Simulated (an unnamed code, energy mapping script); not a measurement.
# TiBr2 in the CdI2 structure: J from the energies of magnetic orders, part 2 of 3

How strongly do the moments of TiBr2 in the CdI2 structure couple under PBE+U (0.6 eV)? The plan is to run several orders and fit a Heisenberg model.

PBE with U = 0.6 eV on Ti d, ortho-atomic projectors; plane waves, U on orthogonalised atomic orbitals unless named otherwise, collinear spin, no spin–orbit coupling.

So far. Step 4 (Order 1: parallel, cell A of 6 atoms): The run ends ferromagnetic.

## 5. Run 2 (compensated +−; cell A, 6 atoms)

This order reverses 4 of the 6 neighbours at 3.85 Å, 0 of the 2 neighbours at 5.94 Å and 4 of the 6 neighbours at 6.68 Å, counted for an average magnetic atom.

input.yaml reads:

```yaml
crystal:
  lattice:
    - [-3.855126754, 0.0, 0.0]
    - [0.0, 0.0, -5.936630439]
    - [0.0, -6.677275408, 0.0]
  atoms:
    - { symbol: Ti, position: [0.5, 0.0, 0.5], spin: 1.0 }
    - { symbol: Ti, position: [0.0, 0.0, 0.0], spin: -1.0 }
    - { symbol: Br, position: [0.500000001, 0.746338035, 0.166666666] }
    - { symbol: Br, position: [0.0, 0.746338035, 0.666666666] }
    - { symbol: Br, position: [0.0, 0.253661965, 0.333333334] }
    - { symbol: Br, position: [0.499999999, 0.253661965, 0.833333334] }
magnetization:
  spin_polarized: true
kpoints:
  mp_grid: { grid: [7, 5, 4] }
hamiltonian:
  xc: pbe
  hubbard:
    sites:
      - { species: Ti, l: d, u_eff: 0.6 }
      - { site: 0, l: d, u_eff: 0.6, starting_ns: [{ spin: up, occupation_matrix: ti1_major }, { spin: down, occupation_matrix: ti1_minor }] }
      - { site: 1, l: d, u_eff: 0.6, starting_ns: [{ spin: up, occupation_matrix: ti1_minor }, { spin: down, occupation_matrix: ti1_major }] }
    projectors: ortho-atomic
    occupation_matrices:
      ti1_major:
        matrix:
          - [0.166, 0.0, 0.0, 0.0, 0.0]
          - [0.0, 0.526, 0.0, 0.0, -0.368]
          - [0.0, 0.0, 0.526, -0.368, 0.0]
          - [0.0, 0.0, -0.368, 0.587, 0.0]
          - [0.0, -0.368, 0.0, 0.0, 0.587]
      ti1_minor:
        matrix:
          - [0.044, 0.0, 0.0, 0.0, 0.0]
          - [0.0, 0.112, 0.0, 0.0, 0.055]
          - [0.0, 0.0, 0.112, 0.055, 0.0]
          - [0.0, 0.0, 0.055, 0.082, 0.0]
          - [0.0, 0.055, 0.0, 0.0, 0.082]
scf:
  occupations: { method: fermi_dirac, width: 0.05 }
output:
  eigenvalues: true
  write_density: true
  write_potential: true
  elf: true
  volumetric_format: npy
```

Launch:

```console
> dft run input.yaml --threads 4 --pin off --max-ram 8192MiB --backend cpu --events-out ev --progress --plain --runs-dir out
```

Numbers of over 12 decimals in the logs are rounded to 6 here.

What it wrote:

```text
[...]
Crystal: 6 atoms, lattice volume = 152.819 Å³
Basis set: ecut = 420 eV, 2989 PW (Γ)
Bands: 33, of which v1, the nominal top of the filled ones, is band 26 counted from 1 (25 counted from 0)
Symmetry: 4 space group operations
[...]
k-points: 44 of 140
[...]
Starting moments: Σ|m| = 2 μB on 2 of 6 sites
Starting magnetic order: antiferromagnet; a translation exchanges its spin sublattices: spin-degenerate at every k-point
[...]
the translation (0.5, 0, 0.5) carries every atom to within crystal.symmetry.tolerance of an atom of its element with the starting moment reversed, but both spin channels are solved: the dense FFT box has an odd point count along it
SCF iter   1: F=—  HF=-16147.247087 eV  |F-HF|=—  |Δ(HF+E_count)|=         —  Δρ=9.50e-2 (↑9.50e-2 ↓9.50e-2)  dr2=1.05e2  dr2_m=1.75e0  M=0.000 μB ∫|m|=4.398 μB  β_m=1.00  ethr=3.10e-3  ⟨swp⟩=8.2  Hψ=13934  notcnv=0
[...]
SCF iter  16: F=-16137.622587 eV  HF=-16137.622587 eV  |F-HF|=2.15e-9  |Δ(HF+E_count)|=   4.68e-8  Δρ=1.73e-6 (↑1.43e-6 ↓1.73e-6)  dr2=8.27e-9  dr2_m=1.54e-9  M=0.000 μB ∫|m|=3.842 μB  ethr=1.92e-10  ⟨swp⟩=2.0  Hψ=9138  notcnv=0
SCF 1 converged in 16 iterations: F = -16137.622587 eV  dr2 = 8.27e-9
[...]
SCF converged after 16 iterations
Magnetization: 0.0000 μB (26.0000 up, 26.0000 down)
Absolute magnetization: 3.8358 μB (∫|ρ↑−ρ↓|, with the PAW one-centre terms)
[...]
Per-site moments (μB) at R_I (Å): [(1.481399, 1.108522), (-1.481391, 1.108522), (0.00310212, 1.108522), (-0.00310379, 1.108522), (-0.00310379, 1.108522), (0.00310212, 1.108522)]
Free energy (F): -16137.622587 eV
[...]
Internal energy: -16137.622043 eV  (E = F + TS)
E sigma→0 (E₀):  -16137.622315 eV
Entropy (-TS):   -0.000543 eV (-0.091 meV/atom)
Fermi energy:    7.597006 eV
[...]
--- Specified on-site occupations, and those of the state reported ---
  electrons in the specified blocks: 5.6480 specified, 5.6518 found
[...]
--- Band table (eV; the first three rows and the last of 88) ---
  k-point 0 ↑: bands = [... 22 lower, 4.2648, 4.6057, 6.7155, 7.0796, 7.8807, 8.4859, 9.1410, 9.2668, ... 3 higher]
  k-point 1 ↑: bands = [... 22 lower, 4.0799, 4.4790, 6.7486, 7.1488, 7.9653, 8.4567, 9.1745, 9.2766, ... 3 higher]
  k-point 2 ↑: bands = [... 22 lower, 4.0456, 4.0909, 6.7742, 7.2120, 8.0425, 8.4168, 9.2258, 9.3611, ... 3 higher]
  k-point 43 ↓: bands = [... 22 lower, 3.5717, 3.7685, 6.9772, 7.1578, 8.1713, 8.9485, 9.2872, 9.3775, ... 3 higher]
Occupation matrices written to <dir>
```

Wall time 11 s (4 threads of Arm Neoverse V2, shared host); peak memory 0.74 GiB; 44 s of CPU time.

Spin moment in the sphere by atom:

```tsv
atom	spin moment in the sphere (μB)
Ti1	1.48
Ti2	-1.48
Br3	0.00
Br4	0.00
Br5	0.00
Br6	0.00
```

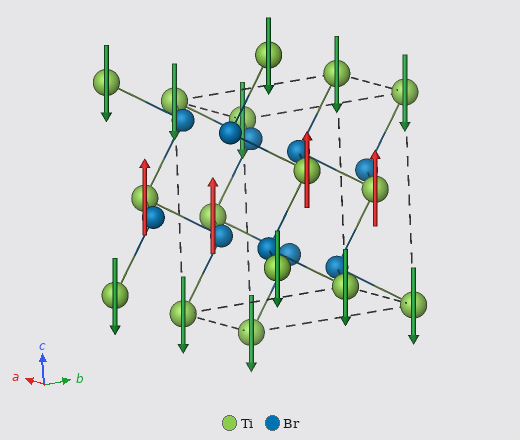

Spin moment in the sphere as arrows, the longest 1.48 μB. Up and down stand for the sign. Arrows give size and sign along the axis of quantisation, drawn up and down the page. The two directions have two colours. 2×1×1 cells are drawn. Some periodic images of atoms are drawn too.

The run ends antiferromagnetic, 50.18 meV a magnetic atom below the parallel order of its cell.

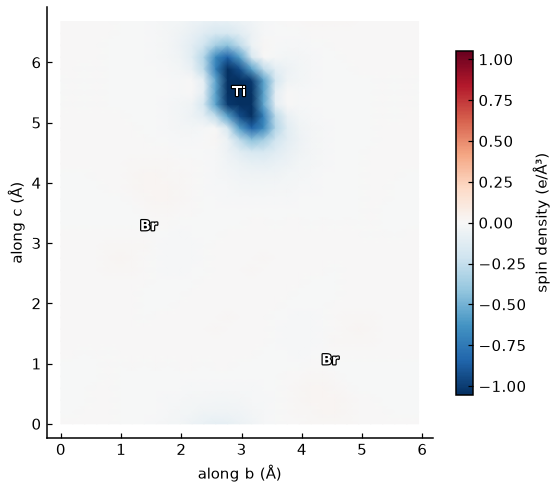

Spin density in the bc plane at fractional x = 0.000, with atoms of Ti and Br within 0.2 Å of it. The map starts off the cell's origin, so that atoms lie inside it.

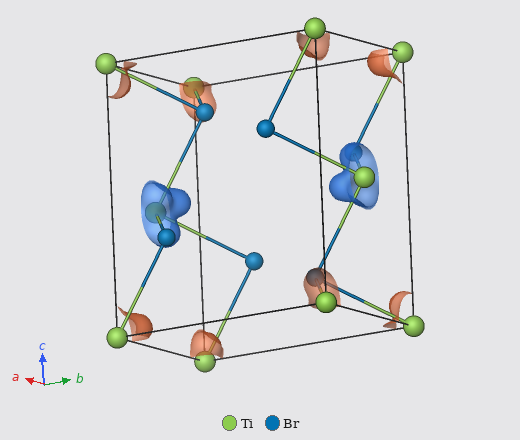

Surfaces of spin density = ±0.28 e/Å³, which hold about 50 % of the integral of its size. The two colours are the two signs.

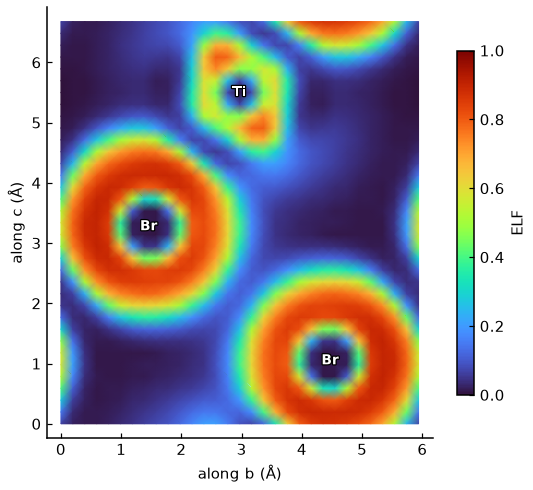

ELF in the bc plane at fractional x = 0.000, with atoms of Ti and Br within 0.2 Å of it. It is the smooth field of the valence electrons, not physical close to the nuclei. The map starts off the cell's origin, so that atoms lie inside it.

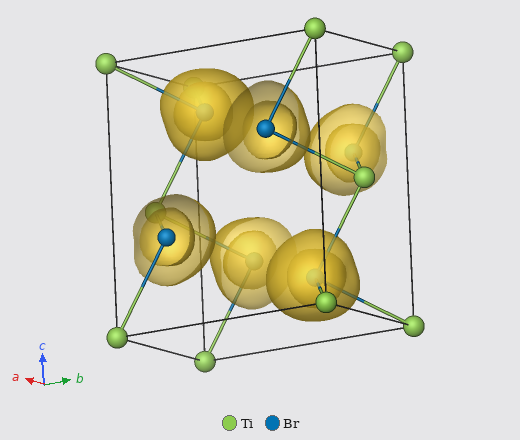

Surface of ELF = 0.82.

## 6. Order 3: parallel, cell B of 6 atoms

The parallel order again, as the reference for this cell.

This run holds the same structure in another cell (b 5.937 → 3.855 Å, c 6.677 → 11.873 Å, γ 90.0 → 120.0°).

input.yaml reads:

```yaml
crystal:
  lattice:
    - [3.855126754, 0.0, 0.0]
    - [-1.927563377, 3.338637704, 0.0]
    - [0.0, 0.0, 11.873260878]
  atoms:
    - { symbol: Ti, position: [0.0, 0.0, 0.0], spin: 1.0 }
    - { symbol: Ti, position: [0.0, 0.0, 0.5], spin: 1.0 }
    - { symbol: Br, position: [0.333333333, 0.666666667, 0.126830982] }
    - { symbol: Br, position: [0.333333333, 0.666666667, 0.626830982] }
    - { symbol: Br, position: [0.666666667, 0.333333333, 0.373169018] }
    - { symbol: Br, position: [0.666666667, 0.333333333, 0.873169018] }
magnetization:
  spin_polarized: true
kpoints:
  mp_grid: { grid: [8, 8, 3] }
hamiltonian:
  xc: pbe
  hubbard:
    sites:
      - { species: Ti, l: d, u_eff: 0.6 }
      - { site: 0, l: d, u_eff: 0.6, starting_ns: [{ spin: up, occupation_matrix: ti1_major }, { spin: down, occupation_matrix: ti1_minor }] }
      - { site: 1, l: d, u_eff: 0.6, starting_ns: [{ spin: up, occupation_matrix: ti1_major }, { spin: down, occupation_matrix: ti1_minor }] }
    projectors: ortho-atomic
    occupation_matrices:
      ti1_major:
        matrix:
          - [0.166, 0.0, 0.0, 0.0, 0.0]
          - [0.0, 0.526, 0.0, 0.0, -0.368]
          - [0.0, 0.0, 0.526, -0.368, 0.0]
          - [0.0, 0.0, -0.368, 0.587, 0.0]
          - [0.0, -0.368, 0.0, 0.0, 0.587]
      ti1_minor:
        matrix:
          - [0.044, 0.0, 0.0, 0.0, 0.0]
          - [0.0, 0.112, 0.0, 0.0, 0.055]
          - [0.0, 0.0, 0.112, 0.055, 0.0]
          - [0.0, 0.0, 0.055, 0.082, 0.0]
          - [0.0, 0.055, 0.0, 0.0, 0.082]
scf:
  occupations: { method: fermi_dirac, width: 0.05 }
output:
  eigenvalues: true
```

What it wrote:

```text
[...]
Crystal: 6 atoms, lattice volume = 152.819 Å³
Basis set: ecut = 420 eV, 3015 PW (Γ)
Bands: 33, of which v1, the nominal top of the filled ones, is band 26 counted from 1 (25 counted from 0)
Symmetry: 24 space group operations
[...]
k-points: 25 of 192
[...]
Starting moments: Σ|m| = 2 μB on 2 of 6 sites
[...]
k-point 0 ↑: bands = [... 22 lower, 4.2450, 4.6119, 6.7453, 6.7453, 6.7678, 6.7678, 7.8506, 7.8557, ... 3 higher]
  k-point 1 ↑: bands = [... 22 lower, 4.2010, 4.2376, 6.7510, 6.7510, 6.7622, 6.7622, 7.8545, 7.8586, ... 3 higher]
  k-point 2 ↑: bands = [... 22 lower, 4.0531, 4.4792, 6.7703, 6.7878, 6.9290, 6.9413, 7.9363, 8.0205, ... 3 higher]
  k-point 24 ↓: bands = [... 22 lower, 3.3652, 3.4912, 8.9164, 8.9596, 9.7408, 9.7618, 9.8957, 9.9714, ... 3 higher]
Occupation matrices written to <dir>
[key lines of the parts left out:]
SCF converged after 16 iterations
Magnetization: 4.0000 μB (28.0000 up, 24.0000 down)
Free energy (F): -16137.524721 eV
Fermi energy:    7.778370 eV
```

Elapsed: 6.1 s, on 4 threads; peak memory 0.62 GiB; 23 s of CPU time.

The run ends ferromagnetic. For each magnetic atom its energy differs from the parallel run of the first cell by 0.03 meV, an error that one common reference would have brought in.

## 7. Compensated +− start in cell B (6 atoms)

This order reverses 0 of the 6 neighbours at 3.85 Å, 2 of the 2 neighbours at 5.94 Å and 0 of the 6 neighbours at 6.68 Å, counted for an average magnetic atom.

Edit input.yaml of step 6 so:

```diff
@@ -7,3 +7,3 @@
     - { symbol: Ti, position: [0.0, 0.0, 0.0], spin: 1.0 }
-    - { symbol: Ti, position: [0.0, 0.0, 0.5], spin: 1.0 }
+    - { symbol: Ti, position: [0.0, 0.0, 0.5], spin: -1.0 }
     - { symbol: Br, position: [0.333333333, 0.666666667, 0.126830982] }
@@ -22,3 +22,3 @@
       - { site: 0, l: d, u_eff: 0.6, starting_ns: [{ spin: up, occupation_matrix: ti1_major }, { spin: down, occupation_matrix: ti1_minor }] }
-      - { site: 1, l: d, u_eff: 0.6, starting_ns: [{ spin: up, occupation_matrix: ti1_major }, { spin: down, occupation_matrix: ti1_minor }] }
+      - { site: 1, l: d, u_eff: 0.6, starting_ns: [{ spin: up, occupation_matrix: ti1_minor }, { spin: down, occupation_matrix: ti1_major }] }
     projectors: ortho-atomic
```

What it wrote:

```text
[...]
Crystal: 6 atoms, lattice volume = 152.819 Å³
Basis set: ecut = 420 eV, 3015 PW (Γ)
Bands: 33, of which v1, the nominal top of the filled ones, is band 26 counted from 1 (25 counted from 0)
Symmetry: 12 space group operations
[...]
k-points: 25 of 192
[...]
Starting moments: Σ|m| = 2 μB on 2 of 6 sites
[...]
k-point 0 ↑: bands = [... 22 lower, 4.2560, 4.6076, 6.7561, 6.7561, 7.8557, 8.8351, 9.2703, 9.2703, ... 3 higher]
  k-point 1 ↑: bands = [... 22 lower, 4.2123, 4.2455, 6.7562, 6.7562, 7.8585, 8.8355, 9.2852, 9.2852, ... 3 higher]
  k-point 2 ↑: bands = [... 22 lower, 4.0938, 4.4817, 6.7789, 6.9348, 7.9809, 8.8874, 9.1343, 9.2959, ... 3 higher]
  k-point 24 ↓: bands = [... 22 lower, 3.3158, 3.4428, 7.2729, 7.5232, 8.0146, 8.9261, 9.2555, 9.4873, ... 3 higher]
Occupation matrices written to <dir>
[key lines of the parts left out:]
SCF converged after 16 iterations
Magnetization: 0.0000 μB (26.0000 up, 26.0000 down)
Free energy (F): -16137.523571 eV
Fermi energy:    7.781045 eV
```

Elapsed: 3.5 s, on 4 threads; peak memory 0.62 GiB; 13 s of CPU time.

The run ends antiferromagnetic, 0.49 meV a magnetic atom above the parallel order of its cell (energies taken at zero occupation width, not the printed F).

## 8. Parallel start in cell C (6 atoms)

The parallel order again, as the reference for this cell.

This run holds the same structure in another cell (b 3.855 → 6.677 Å, c 11.873 → 7.079 Å, α 90.0 → 118.1°, β 90.0 → 105.8°, γ 120.0 → 90.0°).

input.yaml reads:

```yaml
crystal:
  lattice:
    - [-3.855126754, 0.0, 0.0]
    - [0.0, 6.677275408, 0.0]
    - [1.927563377, -3.338637704, -5.936630439]
  atoms:
    - { symbol: Ti, position: [0.0, 0.0, 0.0], spin: 1.0 }
    - { symbol: Ti, position: [0.5, 0.5, 0.0], spin: 1.0 }
    - { symbol: Br, position: [0.873169018, 0.206502351, 0.746338035] }
    - { symbol: Br, position: [0.373169018, 0.706502351, 0.746338035] }
    - { symbol: Br, position: [0.126830982, 0.793497649, 0.253661965] }
    - { symbol: Br, position: [0.626830982, 0.293497649, 0.253661965] }
magnetization:
  spin_polarized: true
kpoints:
  mp_grid: { grid: [8, 5, 8] }
hamiltonian:
  xc: pbe
  hubbard:
    sites:
      - { species: Ti, l: d, u_eff: 0.6 }
      - { site: 0, l: d, u_eff: 0.6, starting_ns: [{ spin: up, occupation_matrix: ti1_major }, { spin: down, occupation_matrix: ti1_minor }] }
      - { site: 1, l: d, u_eff: 0.6, starting_ns: [{ spin: up, occupation_matrix: ti1_major }, { spin: down, occupation_matrix: ti1_minor }] }
    projectors: ortho-atomic
    occupation_matrices:
      ti1_major:
        matrix:
          - [0.166, 0.0, 0.0, 0.0, 0.0]
          - [0.0, 0.526, 0.0, 0.0, -0.368]
          - [0.0, 0.0, 0.526, -0.368, 0.0]
          - [0.0, 0.0, -0.368, 0.587, 0.0]
          - [0.0, -0.368, 0.0, 0.0, 0.587]
      ti1_minor:
        matrix:
          - [0.044, 0.0, 0.0, 0.0, 0.0]
          - [0.0, 0.112, 0.0, 0.0, 0.055]
          - [0.0, 0.0, 0.112, 0.055, 0.0]
          - [0.0, 0.0, 0.055, 0.082, 0.0]
          - [0.0, 0.055, 0.0, 0.0, 0.082]
scf:
  occupations: { method: fermi_dirac, width: 0.05 }
output:
  eigenvalues: true
```

What it wrote:

```text
[...]
Crystal: 6 atoms, lattice volume = 152.819 Å³
Basis set: ecut = 420 eV, 2983 PW (Γ)
Bands: 33, of which v1, the nominal top of the filled ones, is band 26 counted from 1 (25 counted from 0)
Symmetry: 8 space group operations
[...]
k-points: 93 of 320
[...]
Starting moments: Σ|m| = 2 μB on 2 of 6 sites
[...]
k-point 0 ↑: bands = [... 22 lower, 4.2450, 4.6119, 6.5834, 6.7676, 6.7679, 7.6216, 7.8557, 8.2511, ... 3 higher]
  k-point 1 ↑: bands = [... 22 lower, 4.2194, 4.3919, 6.5801, 6.7644, 6.7646, 7.6227, 7.8581, 8.2488, ... 3 higher]
  k-point 2 ↑: bands = [... 22 lower, 4.1555, 4.1555, 6.5726, 6.7565, 6.7567, 7.6254, 7.8574, 8.2437, ... 3 higher]
  k-point 92 ↓: bands = [... 22 lower, 3.4354, 3.6627, 8.3545, 8.4217, 9.8454, 9.8476, 9.9043, 9.9894, ... 3 higher]
Occupation matrices written to <dir>
[key lines of the parts left out:]
SCF converged after 18 iterations
Magnetization: 4.0000 μB (28.0000 up, 24.0000 down)
Free energy (F): -16137.524754 eV
Fermi energy:    7.778447 eV
```

Elapsed: 23 s, on 4 threads; peak memory 1.1 GiB; 86 s of CPU time.

The run ends ferromagnetic. For each magnetic atom its energy differs from the parallel run of the first cell by 0.01 meV, an error that one common reference would have brought in.

## 9. Order 6: compensated +−, cell C of 6 atoms

This order reverses 4 of the 6 neighbours at 3.85 Å, 2 of the 2 neighbours at 5.94 Å and 4 of the 6 neighbours at 6.68 Å, counted for an average magnetic atom.

Edit input.yaml of step 8 so:

```diff
@@ -7,3 +7,3 @@
     - { symbol: Ti, position: [0.0, 0.0, 0.0], spin: 1.0 }
-    - { symbol: Ti, position: [0.5, 0.5, 0.0], spin: 1.0 }
+    - { symbol: Ti, position: [0.5, 0.5, 0.0], spin: -1.0 }
     - { symbol: Br, position: [0.873169018, 0.206502351, 0.746338035] }
@@ -22,3 +22,3 @@
       - { site: 0, l: d, u_eff: 0.6, starting_ns: [{ spin: up, occupation_matrix: ti1_major }, { spin: down, occupation_matrix: ti1_minor }] }
-      - { site: 1, l: d, u_eff: 0.6, starting_ns: [{ spin: up, occupation_matrix: ti1_major }, { spin: down, occupation_matrix: ti1_minor }] }
+      - { site: 1, l: d, u_eff: 0.6, starting_ns: [{ spin: up, occupation_matrix: ti1_minor }, { spin: down, occupation_matrix: ti1_major }] }
     projectors: ortho-atomic
```

What it wrote:

```text
[...]
Crystal: 6 atoms, lattice volume = 152.819 Å³
Basis set: ecut = 420 eV, 2983 PW (Γ)
Bands: 33, of which v1, the nominal top of the filled ones, is band 26 counted from 1 (25 counted from 0)
Symmetry: 4 space group operations
[...]
k-points: 93 of 320
[...]
Starting moments: Σ|m| = 2 μB on 2 of 6 sites
[...]
k-point 0 ↑: bands = [... 22 lower, 4.2647, 4.6057, 6.7252, 7.0725, 7.9113, 8.5254, 9.0674, 9.2983, ... 3 higher]
  k-point 1 ↑: bands = [... 22 lower, 4.2387, 4.3929, 6.7220, 7.0713, 7.9100, 8.5152, 9.0953, 9.3167, ... 3 higher]
  k-point 2 ↑: bands = [... 22 lower, 4.1573, 4.1755, 6.7148, 7.0683, 7.9020, 8.4921, 9.1627, 9.3477, ... 3 higher]
  k-point 92 ↓: bands = [... 22 lower, 3.3810, 3.6221, 6.8296, 7.0506, 8.1539, 8.9677, 9.3654, 9.4509, ... 3 higher]
Occupation matrices written to <dir>
[key lines of the parts left out:]
SCF converged after 17 iterations
Magnetization: 0.0000 μB (26.0000 up, 26.0000 down)
Free energy (F): -16137.622574 eV
Fermi energy:    7.598967 eV
```

Elapsed: 24 s, on 4 threads; peak memory 1.1 GiB.

The run ends antiferromagnetic, 50.19 meV a magnetic atom below the parallel order of its cell.

(Continued in part 3 of 3.)

[Logs and program files are shortened in this print: banners, set-up blocks, solver, clock and traceback lines can be left out without a mark of their own.]

[Logs are printed without paths, hosts, clocks, repeated set-up lines and the standing remarks that a program may print on its own settings, such as how far it seeks lower states.]

[Hosts, paths, dates, database ids (printed as entryN), source tags and the programs' standing remarks are cut or masked in the printed files.]

[Where a cell is said to come from a database of computed structures, the database is the Materials Project.]
